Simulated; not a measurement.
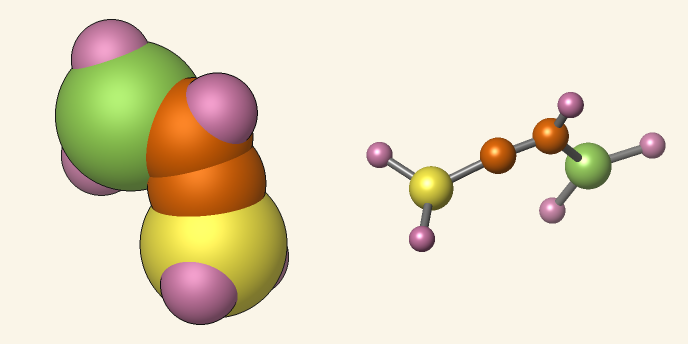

Source: calculation with the program.

Both panels show the same species. Colours: carbon orange, silicon yellow, aluminium green, hydrogen pink.

Question: What is the molecular formula?

Answer: C2H5AlSi, 9 atoms: 2 carbon, 5 hydrogen, 1 aluminium and 1 silicon.

Question: What is the point group of this geometry?

Answer: Cs.

Question: How many atoms are distinct by symmetry?

Answer: 8: 1 C, 1 C, 1 Si, 1 Al, 2 H, 1 H, 1 H, 1 H.

Question: How many bonds of each kind are drawn?

Answer: 2 Si–H, 2 Al–H, 1 C–C, 1 C–Si, 1 C–Al, 1 C–H. Sticks follow a distance rule.

Run time: the PBE0-D4/def2-TZVP run behind this (9 atoms in its input) took 64 s on 2 threads of Arm Neoverse V1. The host was shared, so the time is rough. The program was a development build.
